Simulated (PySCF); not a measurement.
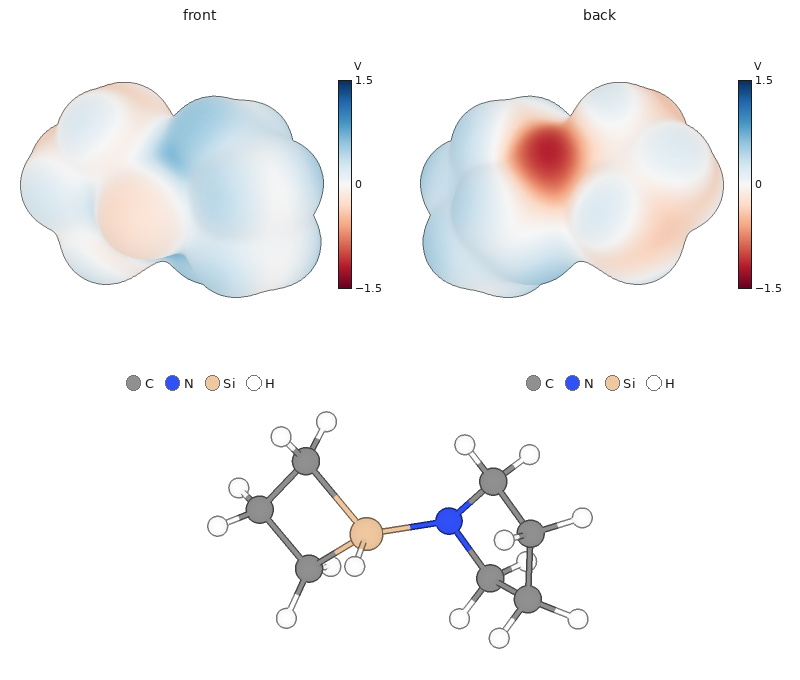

*C7H15NSi. The molecular electrostatic potential painted on the density surface at 0.001 e/bohr³, seen from the front and from behind; red is negative and blue positive. The bare structure is drawn below in the same view.*

Geometry: GFN2-xTB.

Method: PBE0/pcSseg-1, SCF density, gas phase, non-relativistic (PySCF 2.14.0).

```xyz
24

C    -2.5444   -0.2780   -0.9098
C    -2.6382    0.5293    0.3974
C    -1.4562    0.0144    1.2357
N    -0.5042   -0.5008    0.2749
Si    0.7657    0.5175   -0.2778
C     2.2571    0.6837    0.8909
C     3.1868    0.2342   -0.2497
C     2.1558   -0.3817   -1.2106
C    -1.3322   -1.1957   -0.6889
H    -2.3605    0.3825   -1.7561
H    -3.4487   -0.8497   -1.1088
H    -3.5866    0.3776    0.9095
H    -2.5227    1.5946    0.2016
H    -1.7847   -0.8118    1.8771
H    -1.0065    0.7843    1.8584
H     0.3910    1.8005   -0.9064
H     2.5024    1.6612    1.2960
H     2.2633   -0.0286    1.7128
H     3.9703   -0.4560    0.0619
H     3.6617    1.0986   -0.7117
H     2.1237   -1.4649   -1.1171
H     2.3317   -0.1431   -2.2558
H    -1.6569   -2.1451   -0.2468
H    -0.7796   -1.4032   -1.6023
```

**Which sites attract a positive test charge, and which a negative one?**

A positive charge is drawn to the negative regions and a negative charge to the positive ones. The most negative region (about −1.1 V) lies over N4, the most positive (about +0.6 V) over Si5 and H15. N4 is a likely acceptor of a hydrogen bond.

Timing: the PBE0/pcSseg-1 NMR shielding run behind this (24 atoms in its input) took 4.4 min (wall time) on one thread of Intel Xeon at 2.5 GHz, with a peak memory of 1 GiB. The host was shared with other jobs, which can slow a run.
